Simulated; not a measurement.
**TiWN2: what a guessed cell relaxes into**

Where does this trial cell of TiWN2 go when cell and atoms are let free?

Program: an electronic-structure code. Level of theory: DFT PBE, scalar-relativistic, plane waves, PAW. These are calculated values, not measurements.

## Step 1: The system as given

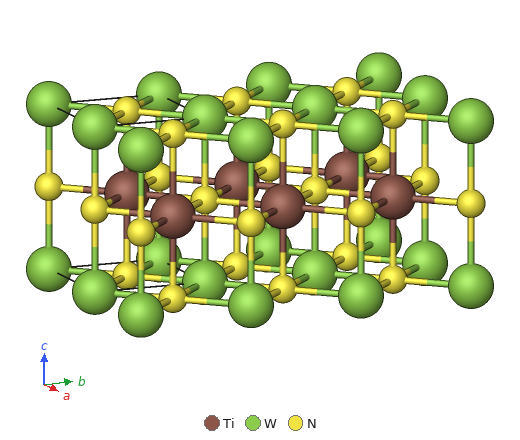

Start, viewed slightly off an axis; titanium brown, tungsten green, nitrogen yellow. 2×3×1 cells are drawn. Atoms on the faces are drawn again on the opposite ones.

Coordinates:

```cif
data_structure
_symmetry_space_group_name_H-M 'P 1'
_symmetry_Int_Tables_number 1
_cell_length_a 3.3287
_cell_length_b 3.3287
_cell_length_c 4.7076
_cell_angle_alpha 90.000
_cell_angle_beta 90.000
_cell_angle_gamma 90.000
_cell_volume 52.16
loop_
_atom_site_label
_atom_site_type_symbol
_atom_site_fract_x
_atom_site_fract_y
_atom_site_fract_z
_atom_site_occupancy
Ti1 Ti 0.50000 0.50000 0.50000 1
W1 W 0.00000 0.00000 0.00000 1
N1 N 0.00000 0.00000 0.50000 1
N2 N 0.50000 0.50000 0.00000 1
```

The start is an ordering of an alloy on its end members' structure types: elements ordered on the sites of the TiN type, W/Ti on Ti (P4/mmm, No. 123).

## Step 2: A first look at the guess

Input file input.yaml:

```yaml
crystal:
  lattice:
    - [3.32874197, 0.0, 0.0]
    - [0.0, 3.32874197, 0.0]
    - [0.0, 0.0, 4.70755203]
  atoms:
    - { symbol: Ti, position: [0.5, 0.5, 0.5], spin: 1.0 }
    - { symbol: W, position: [0.0, 0.0, 0.0] }
    - { symbol: "N", position: [0.0, 0.0, 0.5] }
    - { symbol: "N", position: [0.5, 0.5, 0.0] }
basis:
  ecutwfc: 420
kpoints:
  mp_grid: { grid: [6, 6, 4] }
hamiltonian:
  xc: pbe
scf:
  occupations: { method: gaussian, width: 0.1 }
  lower_state_search: "off"
output:
  forces: true
  stress: true
  eigenvalues: true
  populations: true
magnetization:
  spin_polarized: true
```

Launch:

```sh
$ dft run input.yaml --threads 1 --pin off --max-ram 2560MiB --backend cpu --events-out ev --progress --plain --runs-dir out
```

The log of the run (excerpt; [...] marks lines left out):

```text
Warning: RAYON_NUM_THREADS=1 ignored (pool sized by the plan → 1); use --threads N
[...]
Pseudopotentials: kind: paw
Pseudopotential: Ti, paw, valence charge 12, recommended cutoff 420 eV (normal), Ti.paw
Pseudopotential: W, paw, valence charge 14, recommended cutoff 420 eV (normal), W.paw
Pseudopotential: N, paw, valence charge 5, recommended cutoff 420 eV (normal), N.paw
Functional definition: PBE
[...]
Crystal: 4 atoms, lattice volume = 52.162 Å³
Basis set: ecut = 420 eV, 1023 PW (Γ), exchange–correlation on 48×48×64 points (8 copies of the dense FFT grid, shifted against one another)
Bands: 23, of which v1, the nominal top of the filled ones, is band 18 counted from 1 (17 counted from 0)
Symmetry: 16 space group operations
[...]
--- Forces (eV/Å), atoms counted from 1 ---
  atom   1  Ti     0.00000000    -0.00000000    -0.00000000
  atom   2  W     -0.00000000     0.00000000     0.00000000
  atom   3  N      0.00000000     0.00000000     0.00000000
  atom   4  N     -0.00000000    -0.00000000    -0.00000000
[...]
--- Stress (GPa, compression-positive) ---
      -45.874912       0.000000       0.000000
        0.000000     -45.874912       0.000000
        0.000000       0.000000     -49.901014
  P = ⅓ Tr σ = -47.2169 GPa (-472.169 kbar)
--- Band table (eV; the first three rows and the last of 60) ---
[... band rows left out ...]
[...]
--- Löwdin populations: 4 sites ---
  site symbol       q [e]    m [muB]
     0     Ti     11.0612     0.0663
     1      W     13.0729    -0.4073
     2      N      5.8737    -0.0195
     3      N      5.8275    -0.0305
  spilling = 0.004573 (of n_electrons = 36.000000)
```

Wall time 5.2 s (1 thread of Intel Xeon 6975P-C (Granite Rapids), shared host); peak memory 0.4 GiB.

Site by site:

```
atom  moment in the atom's sphere (μB)  Löwdin electrons
 Ti1                              0.05             11.06
  W2                             -0.27             13.07
  N3                             -0.02              5.87
  N4                             -0.03              5.83
```

The Löwdin counts miss 0.16 of the 36 electrons, which the atomic orbitals do not span, so they are no charges.

From the probe: pressure -47.2 GPa, largest force 0.00 eV/Å, gap on this mesh none (metal). A guess like this is first relaxed loosely on the coarse mesh.

(Part 1 of 3 ends here.)
